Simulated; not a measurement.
**AlClH$_{2}$: density, localisation and related maps**

The calculation's input:

```
crystal:
  periodic: [false, false, false]
  atoms:
    - { symbol: Al, position_ang: [0.299133, 0.0, 0.025196] }
    - { symbol: Cl, position_ang: [1.084106, 0.0, 2.053508] }
    - { symbol: H, position_ang: [1.763672, 0.0, -0.479095] }
    - { symbol: H, position_ang: [-1.199911, 0.0, -0.47541] }
basis:
  gaussian: { orbitals: def2-SVP }
hamiltonian:
  xc: pbe0
relax:
  f_tol: 0.03
  max_steps: 50
output:
  orbitals: {}
```

Run with:

```sh
dft run input.yaml --threads 1 --pin off --max-ram 2048MiB --backend cpu --events-out ev --progress --plain --runs-dir out
```

The fields are those of the run's last geometry, not of the input's.

Computed with RKS PBE0/def2-SVP.

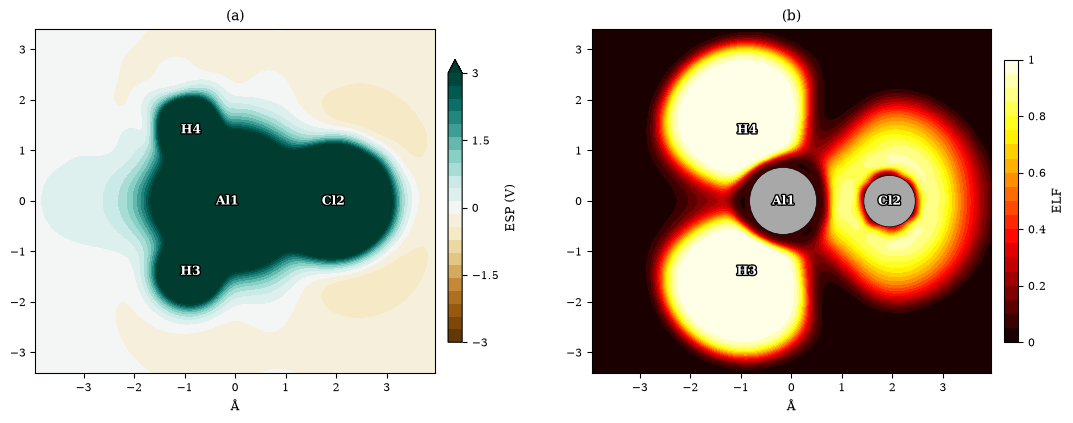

Figure 1. (a) electrostatic potential; (b) ELF on the molecular plane. Grey discs cover the atomic cores in the ELF map.

Question: What do the fields say about this system?

Answer:
- The plane passes through Al, Cl and H nuclei.
- Al–Cl (2.11 Å): the ELF peaks at about 0.85 in the valence shell of Cl, 0.8 Å from its nucleus, and is about 0.80 at the midpoint.
- Al–H (1.58 Å): the ELF climbs to about 1 towards the hydrogen.
- The ELF also peaks beside Cl2, away from the bonds: lone-pair regions.
- In this plane, outside the dense part of the molecule, the potential is most negative (−0.6 V) near Cl2.

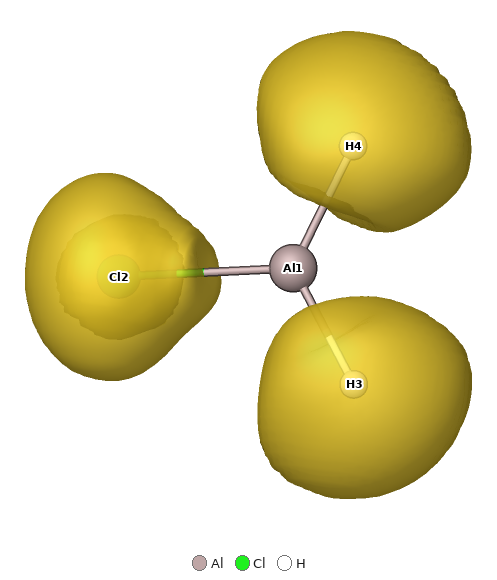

Figure 2. Isosurface of the electron localisation function at 0.8 (yellow), seen at a tilt. Core shells and regions of very low density are left out.

Question: Describe the localisation domains.

Answer: The ELF exceeds this value in two regions around hydrogen nuclei and one region on Cl in which the atom's valence shell and bonds are merged.

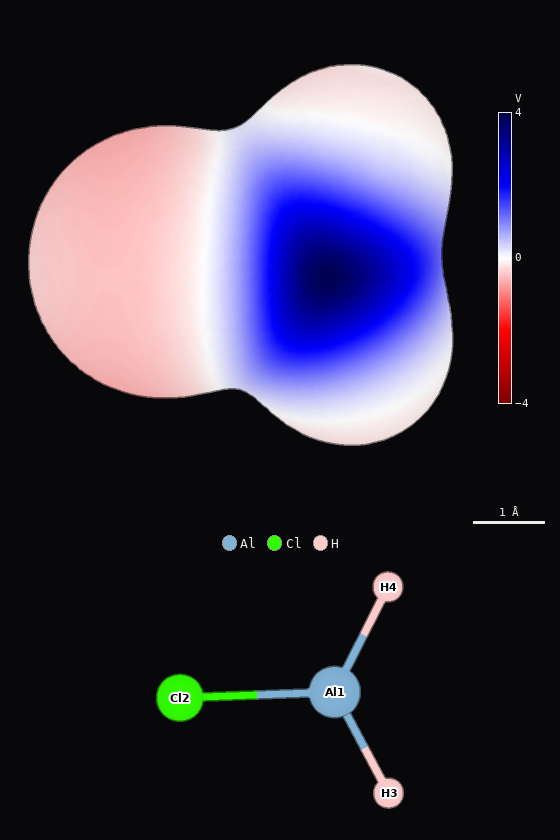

Figure 3. The electrostatic potential painted on the density surface at 0.002 e/bohr³, seen at a tilt; the colour scale runs from red (negative) to blue (positive). The bare structure is drawn below in the same view.

Question: Where is the surface potential most negative and most positive?

Answer: The most negative region (about −0.6 V) lies over Cl2, the most positive (about +3.8 V) over Al1.

Time and hardware: the PBE0/def2-SVP relaxation behind this (4 atoms in its input) needed 6.3 s of wall time on one thread of Arm Neoverse V1, with a peak memory of 0.098 GiB. The host was shared, and the program was a development build.
